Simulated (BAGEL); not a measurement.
# C2H4O− (SMILES C[CH][O-]): UHF/STO-3G (density fitting with qzvpp-jkfit)

What is the vertical ionisation energy of C2H4O− at UHF/STO-3G (density fitting with qzvpp-jkfit)? 

Program for the calculation: BAGEL 1.2.2.

3 further runs of the same task are left out: 1 that didn't finish, 2 set aside as unsound or not needed.

### 1 Starting point

C2H4O− has 7 atoms, charge -1, and is taken as a doublet. SMILES: `C[CH][O-]`. Geometry: relaxed at GFN2-xTB.

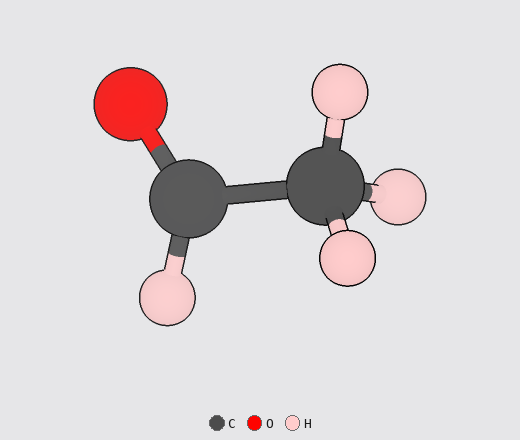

The structure, seen from a chosen angle (carbon dark grey, oxygen red, hydrogen pink).

### 2 The energy at UHF/STO-3G (density fitting with qzvpp-jkfit)

Contents of input.json:

```json
{ "bagel": [

{
  "title": "molecule",
  "basis": "sto-3g",
  "df_basis": "qzvpp-jkfit",
  "angstrom": true,
  "geometry": [
    { "atom": "C", "xyz": [   -0.489130,    0.403130,   -0.073660 ] },
    { "atom": "C", "xyz": [    0.800230,   -0.385170,    0.075770 ] },
    { "atom": "O", "xyz": [    1.108100,   -0.966800,    1.209890 ] },
    { "atom": "H", "xyz": [   -1.398900,   -0.219570,   -0.239960 ] },
    { "atom": "H", "xyz": [   -0.427090,    1.093780,   -0.927220 ] },
    { "atom": "H", "xyz": [   -0.671930,    0.988150,    0.831200 ] },
    { "atom": "H", "xyz": [    1.078710,   -0.913510,   -0.876030 ] }
  ]
},
{ "title": "uhf", "charge": -1, "nopen": 1 },
{ "title": "print", "file": "orbitals.molden", "orbitals": true }

]}
```

Started as:

```sh
BAGEL_NUM_THREADS=1 BAGEL input.json > input.out
```

What it wrote:

```text
* using 1 threads per process

  ===============================================================
  ===============================================================

  *** Geometry ***

  { "atom" : "C", "xyz" : [     -0.924322,      0.761805,     -0.139197 ] },
  { "atom" : "C", "xyz" : [      1.512216,     -0.727866,      0.143185 ] },
  { "atom" : "O", "xyz" : [      2.094006,     -1.826987,      2.286361 ] },
  { "atom" : "H", "xyz" : [     -2.643538,     -0.414927,     -0.453459 ] },
  { "atom" : "H", "xyz" : [     -0.807083,      2.066945,     -1.752192 ] },
  { "atom" : "H", "xyz" : [     -1.269764,      1.867333,      1.570740 ] },
  { "atom" : "H", "xyz" : [      2.038466,     -1.726284,     -1.655457 ] },

  Number of auxiliary basis functions:      299

  Since a DF basis is specified, we compute 2- and 3-index integrals:
    o Being stored without compression. Storage requirement is 0.001 GB

  Number of basis functions:       19
  Number of electrons      :       24

    * METHOD: MOLECULE                             0.06

  *** Open-shell HF ***

  === Nuclear Repulsion ===
    67.2693618176

      * DIIS with orbital gradients will be used.

  === UHF iteration (sto-3g) ===
      0       -150.58418192          0.05429375           0.01
      1       -150.69536283          0.02223399           0.01
      2       -150.71055997          0.00808885           0.01
      3       -150.71431937          0.00412601           0.01
      4       -150.71697000          0.00297558           0.01
      5       -150.71934961          0.00061923           0.01
      6       -150.71947685          0.00017472           0.01
      7       -150.71948996          0.00009942           0.01
      8       -150.71949504          0.00005766           0.01
      9       -150.71949666          0.00002165           0.01
     10       -150.71949671          0.00000668           0.01
     11       -150.71949677          0.00000323           0.01
     12       -150.71949679          0.00000186           0.01
     13       -150.71949679          0.00000114           0.01
     14       -150.71949679          0.00000069           0.01
     15       -150.71949679          0.00000042           0.01
     16       -150.71949679          0.00000028           0.01
     17       -150.71949679          0.00000008           0.01
     18       -150.71949679          0.00000003           0.01
     19       -150.71949679          0.00000002           0.01
     20       -150.71949679          0.00000001           0.01
    * SCF iteration converged.

    * S^2 (UHF) is 0.7545

    * Permanent dipole moment:
           (    0.787461,    -0.403308,     0.220870) a.u.

    * METHOD: UHF                                  0.15

    * METHOD: PRINT                                0.00

  ===============================================================
```

Wall time 0.32 s (1 thread of Arm Neoverse V1, shared host).

### 3 Singlet neutral C2H4O at the same level

Edit input.json of step 2 so:

```diff
@@ -17,3 +17,3 @@
 },
-{ "title": "uhf", "charge": -1, "nopen": 1 },
+{ "title": "hf" },
 { "title": "print", "file": "orbitals.molden", "orbitals": true }
```

Started as:

```sh
BAGEL_NUM_THREADS=1 BAGEL input.json > input.out
```

What it wrote:

```text
* using 1 threads per process

  ===============================================================
  ===============================================================

  *** Geometry ***

  { "atom" : "C", "xyz" : [     -0.924322,      0.761805,     -0.139197 ] },
  { "atom" : "C", "xyz" : [      1.512216,     -0.727866,      0.143185 ] },
  { "atom" : "O", "xyz" : [      2.094006,     -1.826987,      2.286361 ] },
  { "atom" : "H", "xyz" : [     -2.643538,     -0.414927,     -0.453459 ] },
  { "atom" : "H", "xyz" : [     -0.807083,      2.066945,     -1.752192 ] },
  { "atom" : "H", "xyz" : [     -1.269764,      1.867333,      1.570740 ] },
  { "atom" : "H", "xyz" : [      2.038466,     -1.726284,     -1.655457 ] },

  Number of auxiliary basis functions:      299

  Since a DF basis is specified, we compute 2- and 3-index integrals:
    o Being stored without compression. Storage requirement is 0.001 GB

  Number of basis functions:       19
  Number of electrons      :       24

    * METHOD: MOLECULE                             0.06

  *** RHF ***

  === Nuclear Repulsion ===
    67.2693618176

      * DIIS with orbital gradients will be used.

  === RHF iteration (sto-3g) ===
      0       -150.73273635          0.04117636           0.00
      1       -150.79855393          0.03848306           0.00
      2       -150.91249411          0.00280676           0.00
      3       -150.91450294          0.00099891           0.00
      4       -150.91480708          0.00041422           0.00
      5       -150.91484495          0.00008685           0.00
      6       -150.91484638          0.00001198           0.00
      7       -150.91484641          0.00000463           0.00
      8       -150.91484642          0.00000224           0.00
      9       -150.91484642          0.00000046           0.00
     10       -150.91484642          0.00000023           0.00
     11       -150.91484642          0.00000014           0.00
     12       -150.91484642          0.00000008           0.00
     13       -150.91484642          0.00000002           0.00
     14       -150.91484642          0.00000001           0.00
     15       -150.91484642          0.00000000           0.00
    * SCF iteration converged.

    * Permanent dipole moment:
           (    0.319618,    -0.271229,     0.568100) a.u.

    * METHOD: HF                                   0.08

    * METHOD: PRINT                                0.00

  ===============================================================
```

It took 0.26 s on 1 thread of Arm Neoverse V1, shared host.

### 4 What came out

At UHF/STO-3G (density fitting with qzvpp-jkfit):

| quantity | value |
| --- | --- |
| doublet C2H4O−: total energy | -150.71950 Eh |
| doublet C2H4O−: ⟨S²⟩ | 0.754 |
| singlet neutral C2H4O: total energy | -150.91485 Eh |
| singlet neutral C2H4O: dipole moment | 1.79 D |
| singlet neutral C2H4O: HOMO energy | -9.34 eV |
| singlet neutral C2H4O: LUMO energy | 6.48 eV |
| singlet neutral C2H4O: HOMO–LUMO gap | 15.83 eV |
| vertical detachment energy (to the singlet neutral) | -5.316 eV |

What this shows: The species is unbound against losing an electron at this level, by 5.32 eV (−513 kJ/mol); missing correlation or diffuse functions can give that sign where the real anion is bound. Only the singlet of the ionised species was computed; a triplet could lie lower. In a minimal basis such a difference can be off by several eV, whatever the method.
